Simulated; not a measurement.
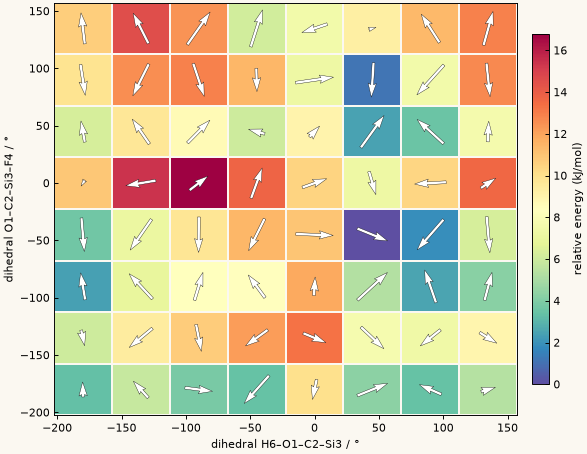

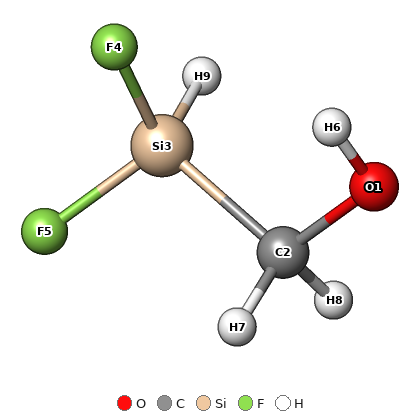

Energy landscape of CH4F2OSi, SMILES OC[SiH](F)F. Coordinates scanned: (1) dihedral H6–O1–C2–Si3; (2) dihedral O1–C2–Si3–F4. Nothing is relaxed (all other coordinates rigid). The scan uses an 8 × 8 grid. Points are written as (first, second). Energies: kJ/mol, counted from the lowest grid point. Theory: RKS PBE0-D4/def2-TZVP.

The picture shows one coloured cell a grid point, arrows along the force (downhill), their lengths compressed. The second picture is the structure at the lowest point.

**Where are the lowest and the highest points?**

The lowest grid point is at (45°, −45°). Some other grid points that lie below all their computed neighbours, which need not make them true minima: (45°, 90°) (1.1 kJ/mol higher); (−180°, −90°) (2.4 kJ/mol higher); (−180°, −180°) (3.3 kJ/mol higher). The highest grid point, (−90°, 0°), lies 16.8 kJ/mol above the lowest.

Time for the 64 points that were run: 11 min on 1 thread of Arm Neoverse V1 (shared host).
